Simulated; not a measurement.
**Run report: Zn48O47, geometry relaxation (part 1 of 2)**

Zn48O47 (defect cell, 95 atoms in the cell), computed with DFT, PBEsol, PAW, plane waves.

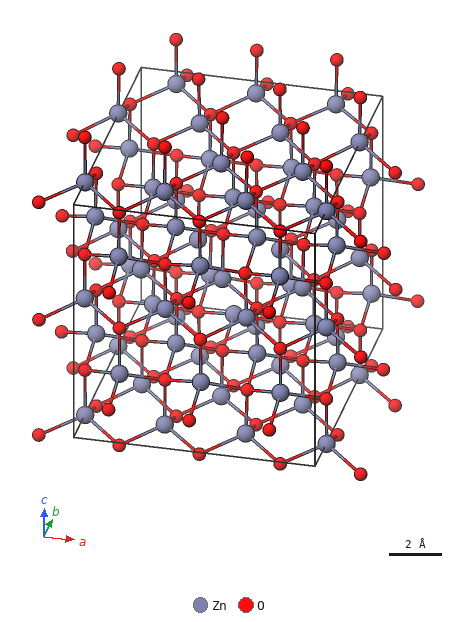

Fig. 1: The starting structure (ball-and-stick view of the cell of the calculation, seen at an oblique angle; bonded neighbours outside the cell are drawn too). An atom can appear more than once, as a periodic image. Near neighbours in the periodic cell (some may lie outside the picture): Zn has 4 O at 1.89 to 2.05 Å; Zn has 3 O at 1.90 to 2.00 Å; O has 4 Zn at 1.89 to 2.05 Å.

## Summary

```json
{"quantity": "outcome", "value": "converged"}
{"quantity": "electrons treated", "value": "858"}
{"quantity": "free energy", "value": "−183860.1683 eV"}
{"quantity": "Fermi energy", "value": "8.047 eV"}
{"quantity": "largest force (length of the vector) at the end", "value": "0.011 eV/Å"}
{"quantity": "hardware", "value": "1 × NVIDIA H100 80GB HBM3, 4 threads of AMD EPYC, 65 GiB of memory available, shared host"}
{"quantity": "wall time", "value": "28 s (CPU time 30 s)"}
{"quantity": "peak memory", "value": "1.5 GiB"}
```

The k-point mesh is coarse for a cell of this size, so the results may not be converged.

## Input file
```yaml
crystal:
  lattice:
    - [9.689772, 0.000000, 0.000000]
    - [0.000000, 11.188785, 0.000000]
    - [0.000000, 0.000000, 10.429038]
  atoms:
    - { symbol: Zn, position: [0.167052, 0.082353, 0.245739] }
    - { symbol: Zn, position: [0.164208, 0.080627, 0.750498] }
    - { symbol: Zn, position: [0.000078, 0.334180, 0.248823] }
    - { symbol: Zn, position: [0.996923, 0.331077, 0.753152] }
    - { symbol: Zn, position: [0.502946, 0.086904, 0.249360] }
    - { symbol: Zn, position: [0.501095, 0.084604, 0.749905] }
    - { symbol: Zn, position: [0.331143, 0.333646, 0.248962] }
    - { symbol: Zn, position: [0.329751, 0.332775, 0.748773] }
    - { symbol: Zn, position: [0.165034, 0.584893, 0.248631] }
    - { symbol: Zn, position: [0.166572, 0.583287, 0.749931] }
    - { symbol: Zn, position: [0.000650, 0.833458, 0.250063] }
    - { symbol: Zn, position: [0.996982, 0.834383, 0.748654] }
    - { symbol: Zn, position: [0.833619, 0.082878, 0.246469] }
    - { symbol: Zn, position: [0.831596, 0.081761, 0.746942] }
    - { symbol: Zn, position: [0.666710, 0.334364, 0.246822] }
    - { symbol: Zn, position: [0.667641, 0.330252, 0.748065] }
    - { symbol: Zn, position: [0.501167, 0.581276, 0.249042] }
    - { symbol: Zn, position: [0.498610, 0.583500, 0.749014] }
    - { symbol: Zn, position: [0.331286, 0.830966, 0.251145] }
    - { symbol: Zn, position: [0.330562, 0.834680, 0.744591] }
    - { symbol: Zn, position: [0.833069, 0.584061, 0.246635] }
    - { symbol: Zn, position: [0.833545, 0.583058, 0.751859] }
    - { symbol: Zn, position: [0.667439, 0.831388, 0.249824] }
    - { symbol: Zn, position: [0.670011, 0.833769, 0.750395] }
    - { symbol: Zn, position: [0.000016, 0.165503, 0.499593] }
    - { symbol: Zn, position: [0.000793, 0.168970, 0.996770] }
    - { symbol: Zn, position: [0.334210, 0.163638, 0.497579] }
    - { symbol: Zn, position: [0.331090, 0.166403, 0.998437] }
    - { symbol: Zn, position: [0.163764, 0.413442, 0.498389] }
    - { symbol: Zn, position: [0.166604, 0.415539, 0.004253] }
    - { symbol: Zn, position: [0.998402, 0.667815, 0.500975] }
    - { symbol: Zn, position: [0.998494, 0.665259, 0.999869] }
    - { symbol: Zn, position: [0.670619, 0.163942, 0.501227] }
    - { symbol: Zn, position: [0.667004, 0.165451, 0.001827] }
    - { symbol: Zn, position: [0.500021, 0.415391, 0.497481] }
    - { symbol: Zn, position: [0.496674, 0.410475, 0.996693] }
    - { symbol: Zn, position: [0.329746, 0.663886, 0.499172] }
    - { symbol: Zn, position: [0.335842, 0.667269, 0.997031] }
    - { symbol: Zn, position: [0.168136, 0.915901, 0.499687] }
    - { symbol: Zn, position: [0.168861, 0.917373, 0.998629] }
    - { symbol: Zn, position: [0.831351, 0.416618, 0.501513] }
    - { symbol: Zn, position: [0.832269, 0.418656, 0.997649] }
    - { symbol: Zn, position: [0.669464, 0.666234, 0.496867] }
    - { symbol: Zn, position: [0.670088, 0.665058, 0.999864] }
    - { symbol: Zn, position: [0.502090, 0.916809, 0.500645] }
    - { symbol: Zn, position: [0.499320, 0.916865, 0.999609] }
    - { symbol: Zn, position: [0.835570, 0.915015, 0.498319] }
    - { symbol: Zn, position: [0.831333, 0.912668, 0.996210] }
    - { symbol: O, position: [0.999651, 0.169056, 0.189545] }
    - { symbol: O, position: [0.000028, 0.163697, 0.689585] }
    - { symbol: O, position: [0.331763, 0.167686, 0.189277] }
    - { symbol: O, position: [0.332283, 0.164877, 0.688706] }
    - { symbol: O, position: [0.167199, 0.414105, 0.191615] }
    - { symbol: O, position: [0.169424, 0.417116, 0.690422] }
    - { symbol: O, position: [0.000514, 0.669154, 0.189425] }
    - { symbol: O, position: [0.997512, 0.669166, 0.691878] }
    - { symbol: O, position: [0.672066, 0.169201, 0.188075] }
    - { symbol: O, position: [0.664292, 0.166752, 0.689505] }
    - { symbol: O, position: [0.500991, 0.413284, 0.191123] }
    - { symbol: O, position: [0.502944, 0.419054, 0.688694] }
    - { symbol: O, position: [0.331950, 0.663039, 0.189540] }
    - { symbol: O, position: [0.333589, 0.666123, 0.688431] }
    - { symbol: O, position: [0.168212, 0.916271, 0.189533] }
    - { symbol: O, position: [0.170352, 0.917512, 0.691308] }
    - { symbol: O, position: [0.833793, 0.415268, 0.188089] }
    - { symbol: O, position: [0.836390, 0.416815, 0.685869] }
    - { symbol: O, position: [0.668023, 0.665048, 0.185662] }
    - { symbol: O, position: [0.667323, 0.667962, 0.688839] }
    - { symbol: O, position: [0.503221, 0.914129, 0.185663] }
    - { symbol: O, position: [0.500320, 0.918033, 0.689665] }
    - { symbol: O, position: [0.833833, 0.916942, 0.184669] }
    - { symbol: O, position: [0.833286, 0.917568, 0.689562] }
    - { symbol: O, position: [0.166377, 0.084457, 0.440026] }
    - { symbol: O, position: [0.166330, 0.081369, 0.938321] }
    - { symbol: O, position: [0.999561, 0.334297, 0.435115] }
    - { symbol: O, position: [0.001001, 0.333544, 0.937929] }
    - { symbol: O, position: [0.503007, 0.079486, 0.436375] }
    - { symbol: O, position: [0.497902, 0.082685, 0.940968] }
    - { symbol: O, position: [0.333872, 0.335543, 0.439360] }
    - { symbol: O, position: [0.333955, 0.328039, 0.938855] }
    - { symbol: O, position: [0.171786, 0.580387, 0.438000] }
    - { symbol: O, position: [0.168286, 0.583977, 0.937267] }
    - { symbol: O, position: [0.001282, 0.832077, 0.437103] }
    - { symbol: O, position: [0.000556, 0.833569, 0.939443] }
    - { symbol: O, position: [0.833813, 0.081651, 0.436931] }
    - { symbol: O, position: [0.832262, 0.084217, 0.939904] }
    - { symbol: O, position: [0.665679, 0.334093, 0.440428] }
    - { symbol: O, position: [0.662979, 0.331197, 0.941669] }
    - { symbol: O, position: [0.498565, 0.584811, 0.938853] }
    - { symbol: O, position: [0.337468, 0.832202, 0.439110] }
    - { symbol: O, position: [0.335743, 0.828817, 0.939940] }
    - { symbol: O, position: [0.833013, 0.581190, 0.437191] }
    - { symbol: O, position: [0.835659, 0.581962, 0.934531] }
    - { symbol: O, position: [0.668106, 0.835142, 0.441916] }
    - { symbol: O, position: [0.665461, 0.834564, 0.938714] }
  symmetry: { detect: false }
kpoints:
  mp_grid: { grid: [1, 1, 1], shift: [0.25, 0.25, 0.25] }
hamiltonian:
  xc: pbesol
scf:
  occupations: { method: fermi_dirac, width: 0.01 }
relax:
  f_tol: 0.03
  max_steps: 80
  escape_saddle: false
  adjacent_minimum: "off"
output:
  forces: true
  eigenvalues: true
  populations: true
  write_density: true
  write_potential: true
  elf: true
  volumetric_format: npy
```

Launch command:
```bash
dft run in.yaml --threads 4 --pin off --max-ram 61750MiB --runs-dir r --events-out ev --progress --plain --backend cuda --devices 0, --max-vram 37GiB
```

## Output
```
Pseudopotentials: kind: paw
Functional definition: PBEsol
  exchange = pbesol_x
  correlation = pbesol_c
Crystal: 95 atoms, lattice volume = 1130.683 Å³
Basis set: ecut = 420 eV, 22135 PW (Γ), exchange–correlation on 144×150×144 points (8 copies of the dense FFT grid, shifted against one another)
Bands: 524, of which v1, the nominal top of the filled ones, is band 429 counted from 1 (428 counted from 0)
Symmetry: 1 space group operations
k-points: 1
Non-local potential: Zn, projectors of the file, l = 0: 2, l = 1: 2, l = 2: 3, l = 3: 1
Non-local potential: O, projectors of the file, l = 0: 2, l = 1: 2, l = 2: 1
PAW form: soft (Blöchl's): semilocal exchange-correlation on the pseudo side does not see the compensation charge
PAW frozen core: Zn, regenerated for the run's functional, and the local potential with it (the file was generated under x = pbe(κ = 0.804, μ = 0.2195149727645171), c = pbe(β = 0.06672455060314922))
PAW frozen core: O, regenerated for the run's functional, and the local potential with it (the file was generated under x = pbe(κ = 0.804, μ = 0.2195149727645171), c = pbe(β = 0.06672455060314922))
PAW one-centre angular grid: Zn, 590 points (default); XC on 64 Gauss nodes
PAW one-centre angular grid: O, 110 points (default); XC on 64 Gauss nodes
Initial density: superposition of atomic densities (neutral atoms: chi_scale 0, normalization atom), corrected by the library's trained network
Initial wavefunctions: pseudopotential atomic-orbital guess
Functional: x = pbesol(κ = 0.804, μ = 0.12345679012345678), c = pbesol(β = 0.046)
SCF iter   1: F=—  HF=-183859.668666 eV  |F-HF|=—  |Δ(HF+E_count)|=         —  Δρ=1.55e-2  dr2=2.19e0  ethr=1.77e-3  ⟨swp⟩=6.0  Hψ=1854  notcnv=0  defer=4
preconditioner: auto → Resta (q_TF=auto, 2.606 Å⁻¹)  ε∞=7.7  [insulator: Δε(μ)=1.081 eV  Ē_g=12.480 eV  σ=0.010 eV  W_gap=1.00  n_scr=336 (ndim 8)  ℏωp=32.3 eV  f_vac=0.032  D(μ)=0.00/eV (n_scr^D=0)  ε∞_Penn≈7.7]
SCF iter   2: F=—  HF=-183859.110935 eV  |F-HF|=—  |Δ(HF+E_count)|=   5.58e-1  Δρ=2.16e-3  dr2=3.68e-2  ethr=2.55e-4  ⟨swp⟩=3.0  Hψ=1006  notcnv=0  defer=88
SCF iter   3: F=—  HF=-183859.111795 eV  |F-HF|=—  |Δ(HF+E_count)|=   8.60e-4  Δρ=1.20e-3  dr2=1.73e-2  ethr=4.28e-6  ⟨swp⟩=2.0  Hψ=444  notcnv=0  defer=88
SCF iter   4: F=—  HF=-183859.111354 eV  |F-HF|=—  |Δ(HF+E_count)|=   4.41e-4  Δρ=3.70e-4  dr2=1.43e-3  ethr=2.01e-6  ⟨swp⟩=2.0  Hψ=685  notcnv=0  defer=88
SCF iter   5: F=—  HF=-183859.111444 eV  |F-HF|=—  |Δ(HF+E_count)|=   8.93e-5  Δρ=2.04e-4  dr2=4.93e-4  ethr=1.67e-7  ⟨swp⟩=2.0  Hψ=865  notcnv=0  defer=88
SCF iter   6: F=—  HF=-183859.111457 eV  |F-HF|=—  |Δ(HF+E_count)|=   1.37e-5  Δρ=1.04e-4  dr2=1.30e-4  ethr=5.75e-8  ⟨swp⟩=2.0  Hψ=815  notcnv=0  defer=88
SCF iter   7: F=-183859.111450 eV  HF=-183859.111453 eV  |F-HF|=2.96e-6  |Δ(HF+E_count)|=   4.40e-6  Δρ=2.32e-5  dr2=8.05e-6  ethr=2.62e-9  ⟨swp⟩=15.0  Hψ=5127  notcnv=0
SCF 1 converged in 7 iterations: F = -183859.111450 eV  dr2 = 8.05e-6
  greatest PAW one-centre occupation: 0.987 electrons in one spin orbital (limit 2), on the Zn atom at site 36 (counted from 0), in its partial waves of l = 2
relax step   1: F+E_penalty+E_count = -183859.11144989 eV  Δ(F+E_penalty+E_count) = +0.000e0 eV  max|allowed force component| = 8.930e-1 eV/Å  Δτ_max = 0.0000 Å  (7 SCF iters, dr2 threshold 2.25e-5 eV, accepted)
Initial density: handed on by an earlier stage of this run
Initial wavefunctions: those handed on with the density
iter 1 solved again at ethr=3.11e-5 eV; its pass at ethr=3.10e-3 eV (dr2=2.67e-1 eV) is discarded
SCF iter   1: F=—  HF=-183859.804310 eV  |F-HF|=—  |Δ(HF+E_count)|=         —  Δρ=6.07e-3  dr2=2.82e-1  ethr=3.11e-5  ⟨swp⟩=2.0  Hψ=1503  notcnv=0  defer=88
preconditioner: auto → Resta (q_TF=auto, 2.606 Å⁻¹)  ε∞=7.7  [insulator: Δε(μ)=1.425 eV  Ē_g=12.517 eV  σ=0.010 eV  W_gap=1.00  n_scr=336 (ndim 8)  ℏωp=32.3 eV  f_vac=0.028  D(μ)=0.00/eV (n_scr^D=0)  ε∞_Penn≈7.7]
SCF iter   2: F=—  HF=-183859.721408 eV  |F-HF|=—  |Δ(HF+E_count)|=   8.29e-2  Δρ=2.95e-3  dr2=7.25e-2  ethr=3.11e-5  ⟨swp⟩=3.0  Hψ=690  notcnv=0  defer=88
SCF iter   3: F=—  HF=-183859.700505 eV  |F-HF|=—  |Δ(HF+E_count)|=   2.09e-2  Δρ=5.99e-4  dr2=3.09e-3  ethr=8.45e-6  ⟨swp⟩=3.0  Hψ=832  notcnv=0  defer=88
SCF iter   4: F=—  HF=-183859.699652 eV  |F-HF|=—  |Δ(HF+E_count)|=   8.54e-4  Δρ=2.45e-4  dr2=5.86e-4  ethr=3.61e-7  ⟨swp⟩=2.0  Hψ=958  notcnv=0  defer=88
SCF iter   5: F=—  HF=-183859.699658 eV  |F-HF|=—  |Δ(HF+E_count)|=   6.72e-6  Δρ=1.42e-4  dr2=1.96e-4  ethr=6.84e-8  ⟨swp⟩=2.0  Hψ=818  notcnv=0  defer=88
SCF iter   6: F=-183859.699602 eV  HF=-183859.699615 eV  |F-HF|=1.32e-5  |Δ(HF+E_count)|=   4.32e-5  Δρ=3.22e-5  dr2=2.58e-5  ethr=5.81e-9  ⟨swp⟩=15.0  Hψ=4715  notcnv=0
SCF 2 converged in 6 iterations: F = -183859.699602 eV  dr2 = 2.58e-5
relax step   2: F+E_penalty+E_count = -183859.69960198 eV  Δ(F+E_penalty+E_count) = -5.882e-1 eV  max|allowed force component| = 7.053e-1 eV/Å  Δτ_max = 0.1045 Å  (6 SCF iters, dr2 threshold 4.98e-5 eV, accepted)
SCF iter   1: F=—  HF=-183860.516668 eV  |F-HF|=—  |Δ(HF+E_count)|=         —  Δρ=1.11e-2  dr2=8.22e-1  ethr=1.06e-3  ⟨swp⟩=5.0  Hψ=1235  notcnv=0  defer=81
preconditioner: auto → Resta (q_TF=auto, 2.606 Å⁻¹)  ε∞=7.7  [insulator: Δε(μ)=1.874 eV  Ē_g=12.507 eV  σ=0.010 eV  W_gap=1.00  n_scr=336 (ndim 8)  ℏωp=32.3 eV  f_vac=0.029  D(μ)=0.00/eV (n_scr^D=0)  ε∞_Penn≈7.7]
SCF iter   2: F=—  HF=-183860.201502 eV  |F-HF|=—  |Δ(HF+E_count)|=   3.15e-1  Δρ=5.47e-3  dr2=2.31e-1  ethr=9.58e-5  ⟨swp⟩=2.0  Hψ=991  notcnv=0  defer=88
SCF iter   7: F=-183860.122857 eV  HF=-183860.122865 eV  |F-HF|=8.40e-6  |Δ(HF+E_count)|=   1.58e-5  Δρ=2.75e-5  dr2=1.71e-5  ethr=3.62e-9  ⟨swp⟩=17.0  Hψ=5183  notcnv=0
SCF 3 converged in 7 iterations: F = -183860.122857 eV  dr2 = 1.71e-5
  greatest PAW one-centre occupation: 0.987 electrons in one spin orbital (limit 2), on the Zn atom at site 30 (counted from 0), in its partial waves of l = 2
relax step   3: F+E_penalty+E_count = -183860.12285659 eV  Δ(F+E_penalty+E_count) = -4.233e-1 eV  max|allowed force component| = 3.837e-1 eV/Å  Δτ_max = 0.1950 Å  (7 SCF iters, dr2 threshold 3.11e-5 eV, accepted)
SCF iter   1: F=—  HF=-183860.184503 eV  |F-HF|=—  |Δ(HF+E_count)|=         —  Δρ=2.74e-3  dr2=5.28e-2  ethr=4.66e-5  ⟨swp⟩=4.0  Hψ=1063  notcnv=0  defer=88
preconditioner: auto → Resta (q_TF=auto, 2.606 Å⁻¹)  ε∞=7.7  [insulator: Δε(μ)=1.726 eV  Ē_g=12.516 eV  σ=0.010 eV  W_gap=1.00  n_scr=336 (ndim 8)  ℏωp=32.3 eV  f_vac=0.029  D(μ)=0.00/eV (n_scr^D=0)  ε∞_Penn≈7.7]
SCF iter   2: F=—  HF=-183860.166158 eV  |F-HF|=—  |Δ(HF+E_count)|=   1.83e-2  Δρ=1.24e-3  dr2=1.13e-2  ethr=6.15e-6  ⟨swp⟩=2.0  Hψ=991  notcnv=0  defer=88
SCF iter   3: F=—  HF=-183860.165598 eV  |F-HF|=—  |Δ(HF+E_count)|=   5.60e-4  Δρ=4.92e-4  dr2=1.87e-3  ethr=1.31e-6  ⟨swp⟩=3.0  Hψ=830  notcnv=0  defer=88
SCF iter   4: F=—  HF=-183860.164790 eV  |F-HF|=—  |Δ(HF+E_count)|=   8.08e-4  Δρ=1.12e-4  dr2=1.15e-4  ethr=2.18e-7  ⟨swp⟩=2.0  Hψ=825  notcnv=0  defer=88
SCF iter   5: F=—  HF=-183860.164885 eV  |F-HF|=—  |Δ(HF+E_count)|=   9.48e-5  Δρ=8.91e-5  dr2=8.77e-5  ethr=1.34e-8  ⟨swp⟩=2.0  Hψ=865  notcnv=0  defer=88
SCF iter   6: F=-183860.164865 eV  HF=-183860.164868 eV  |F-HF|=2.89e-6  |Δ(HF+E_count)|=   1.69e-5  Δρ=1.63e-5  dr2=6.30e-6  ethr=5.08e-9  ⟨swp⟩=14.0  Hψ=4323  notcnv=0
SCF 4 converged in 6 iterations: F = -183860.164865 eV  dr2 = 6.30e-6
relax step   4: F+E_penalty+E_count = -183860.16486493 eV  Δ(F+E_penalty+E_count) = -4.201e-2 eV  max|allowed force component| = 5.945e-2 eV/Å  Δτ_max = 0.0517 Å  (6 SCF iters, dr2 threshold 4.36e-5 eV, accepted)
SCF iter   1: F=—  HF=-183860.167579 eV  |F-HF|=—  |Δ(HF+E_count)|=         —  Δρ=1.06e-3  dr2=5.57e-3  ethr=1.11e-5  ⟨swp⟩=3.0  Hψ=1054  notcnv=0  defer=88
preconditioner: auto → Resta (q_TF=auto, 2.606 Å⁻¹)  ε∞=7.7  [insulator: Δε(μ)=1.755 eV  Ē_g=12.507 eV  σ=0.010 eV  W_gap=1.00  n_scr=336 (ndim 8)  ℏωp=32.3 eV  f_vac=0.029  D(μ)=0.00/eV (n_scr^D=0)  ε∞_Penn≈7.7]
SCF iter   2: F=—  HF=-183860.165528 eV  |F-HF|=—  |Δ(HF+E_count)|=   2.05e-3  Δρ=5.15e-4  dr2=1.30e-3  ethr=6.49e-7  ⟨swp⟩=3.0  Hψ=991  notcnv=0  defer=88
SCF iter   3: F=—  HF=-183860.167110 eV  |F-HF|=—  |Δ(HF+E_count)|=   1.58e-3  Δρ=9.88e-5  dr2=7.20e-5  ethr=1.51e-7  ⟨swp⟩=2.0  Hψ=818  notcnv=0  defer=88
SCF iter   4: F=—  HF=-183860.168338 eV  |F-HF|=—  |Δ(HF+E_count)|=   1.23e-3  Δρ=3.67e-5  dr2=1.12e-5  ethr=8.40e-9  ⟨swp⟩=2.0  Hψ=826  notcnv=0  defer=88
SCF iter   5: F=—  HF=-183860.168342 eV  |F-HF|=—  |Δ(HF+E_count)|=   4.15e-6  Δρ=1.91e-5  dr2=4.45e-6  ethr=1.31e-9  ⟨swp⟩=2.0  Hψ=818  notcnv=0  defer=88
SCF iter   6: F=—  HF=-183860.168342 eV  |F-HF|=—  |Δ(HF+E_count)|=   5.27e-7  Δρ=4.98e-6  dr2=5.69e-7  ethr=5.18e-10  ⟨swp⟩=2.0  Hψ=826  notcnv=0  defer=88
SCF iter   7: F=-183860.168342 eV  HF=-183860.168342 eV  |F-HF|=4.96e-8  |Δ(HF+E_count)|=   4.75e-8  Δρ=2.33e-6  dr2=8.20e-8  ethr=1.17e-11  ⟨swp⟩=16.0  Hψ=4224  notcnv=0
SCF 5 converged in 7 iterations: F = -183860.168342 eV  dr2 = 8.20e-8
relax step   5: F+E_penalty+E_count = -183860.16834179 eV  Δ(F+E_penalty+E_count) = -3.477e-3 eV  max|allowed force component| = 9.198e-3 eV/Å  Δτ_max = 0.0107 Å  (7 SCF iters, accepted)
```

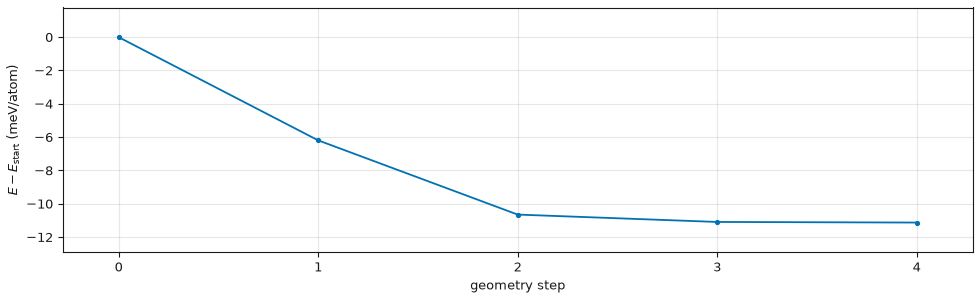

Fig. 2: Progress of the relaxation, step by step (the first geometry is step 0 here and step 1 in the log).

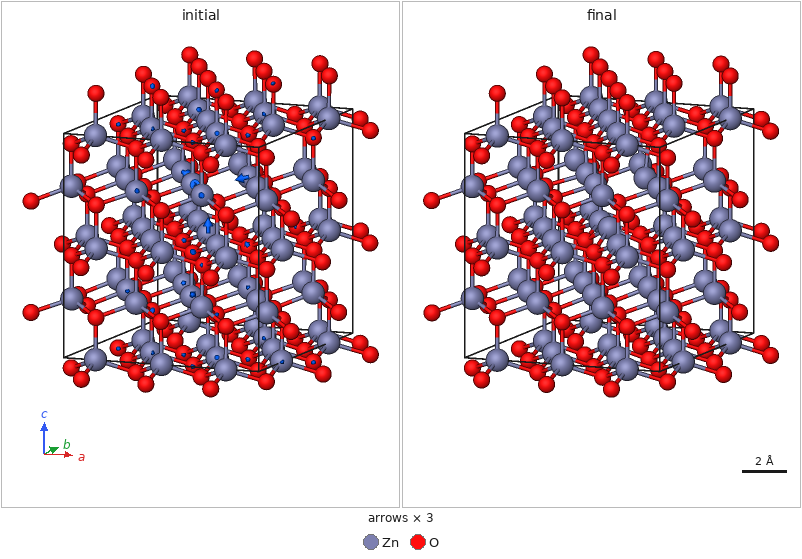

Fig. 3: Before (left) and after (right) the relaxation, at one scale (ball-and-stick view of the cell of the calculation (origin shifted), with bonded neighbours outside it, seen slightly off an axis). The blue arrows give the displacements, magnified 3 times. The atom that moves furthest is Zn17 (0.25 Å). Largest moves by element: Zn 0.25 Å, O 0.10 Å. The cell stays as it was. Distances before and after: Zn37–O81 1.903 → 1.998 Å, Zn22–O93 1.905 → 1.987 Å, Zn20–O64 1.891 → 1.971 Å, Zn36–O89 2.042 → 1.966 Å. Among the angles that change: Zn31–O81–Zn37 108.5° → 117.2°, O81–Zn37–O90 113.0° → 104.3°, O92–Zn43–O94 112.3° → 104.4°. Over 4 geometry steps the energy falls by 11.1 meV per atom. The largest force component goes from 0.89 to 0.0092 eV/Å. (Atoms are counted from 1 in the order of the input.)

```
SCF converged after 7 iterations
Free energy (F): -183860.168342 eV
Harris-Foulkes:  -183860.168342 eV  (|F-HF|=4.96e-8)
Internal energy: -183860.168342 eV  (E = F + TS)
E sigma→0 (E₀):  -183860.168342 eV
Fermi energy:    8.046514 eV
--- Per-component energies (eV) ---
  E_band       = 1468.340106
  E_kinetic    = 14473.355226
  E_local      = -95424.801259  (includes V_loc(G=0)·N_el)
  E_nonlocal   = 32053.455329
  E_hartree    = 39109.803303
  E_xc         = -9885.564177
  E_vxc        = -6852.627514  (∫ρ·V_xc dr)
  E_paw        = -93308.603505  (= ΣΔE_a)
  E_vpaw       = -21000.740981  (= ΣTr[D̂ρ^β])
  E_aug_tail   = 0.097661  (compensation charges beyond the density's cutoff)
  E_ewald      = -70917.842488
  E_core_change = 39.931568  (= ΣΔE_core)
  E_smearing   = -0.000000  (= −TS)
  E_closure    = -0.000000  (closes the sum)
  Σ components = -183860.168342   (vs F -183860.168342, Δ=0.00e0)
```
